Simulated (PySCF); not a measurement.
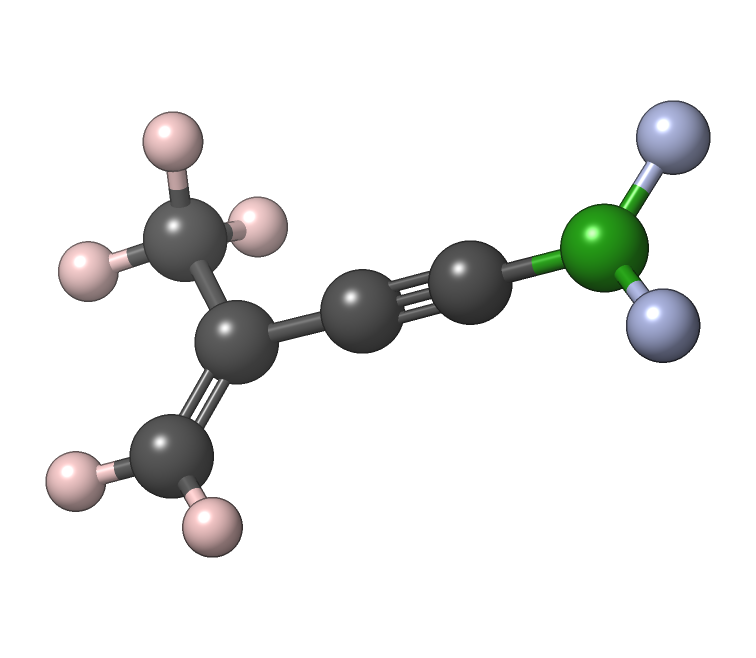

The picture shows a molecular structure as a ball-and-stick model. Colours: carbon dark grey, boron green, fluorine light blue, hydrogen pink.

The computed structure is the end point of a GFN2-xTB optimisation. No frequency run is at hand to confirm it as a minimum.

What does the picture show?

It has 13 atoms: 5 carbon, 5 hydrogen, 1 boron and 2 fluorine (C5H5BF2). Its SMILES string is `C=C(C)C#CB(F)F`. It has no ring. Among its groups: alkene, alkyne. Coordination: 2 C trigonal planar; 1 C tetrahedral; 2 C linear; 1 B trigonal planar.

The parts below concern this one geometry. Atoms keep their numbers from picture to picture.

Electronic properties

No frequency run is at hand to confirm it as a minimum. Method: B3LYP/pcJ-1, gas phase (PySCF 2.14.0).

Predict the main results.

- dipole moment: 3.45 D
- HOMO energy (Kohn–Sham orbital): −7.39 eV
- LUMO energy (Kohn–Sham orbital): −2.15 eV
- HOMO–LUMO gap: 5.24 eV

Spin–spin coupling

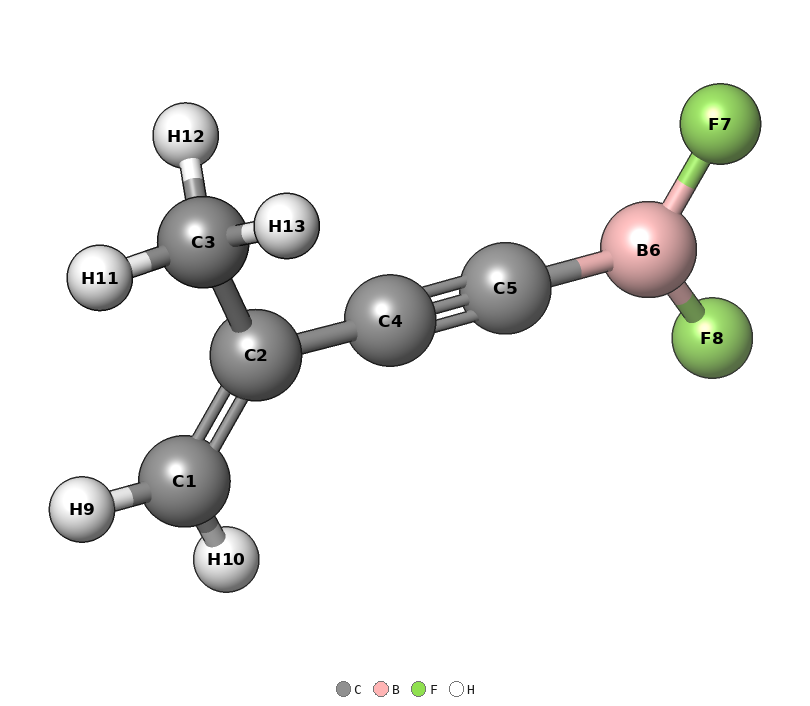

No frequency run is at hand to confirm it as a minimum. Properties computed with B3LYP/pcJ-1 indirect spin-spin coupling, non-relativistic, gas phase (PySCF 2.14.0). Isotopes: 11B, 13C, 19F, 1H.

Give the spin–spin coupling constants of these pairs, with the number of bonds between them: C5/B6, B6/F7, B6/F8, C4/B6, C5/F8, C5/F7, F7/F8, C2/B6, C4/F8, C4/F7.

```csv
pair,bonds apart,J (Hz)
"C5, B6",1,157.6
"B6, F7",1,−98.8
"B6, F8",1,−98.7
"C4, B6",2,28.8
"C5, F8",2,55.3
"C5, F7",2,56.3
"F7, F8",2,−183.1
"C2, B6",3,2.5
"C4, F8",3,13.9
"C4, F7",3,14.6
```

Density functionals are unreliable for couplings to fluorine, so those rows may be far off.

Quadrupole coupling

No frequency run is at hand to confirm it as a minimum. Electric field gradients from the ground-state density, B3LYP/pcJ-1 (PySCF 2.14.0), non-relativistic apart from any core potentials.

Give the largest field-gradient component, the quadrupole coupling constant and the asymmetry for 11B at B6 (Q = 40.59 mb), 2H at H9 (Q = 2.86 mb), 2H at H10 (Q = 2.86 mb).

```
atom  V_zz (a.u.)  e²qQ/h (MHz)     η
  B6        0.300          2.86  0.57
  H9        0.323         0.217  0.06
 H10        0.322         0.216  0.06
```

The geometry is semi-empirical. Around B such bond lengths and angles can be off by a tenth of an ångström or more and by several degrees, and values that hang on the shape move with them.

The B3LYP/pcJ-1 indirect spin-spin coupling run behind this (13 atoms in its input) took 50 s on one thread of Intel Xeon 6975P-C, with a peak memory of 1 GiB. The host was shared with other jobs, which can slow a run.
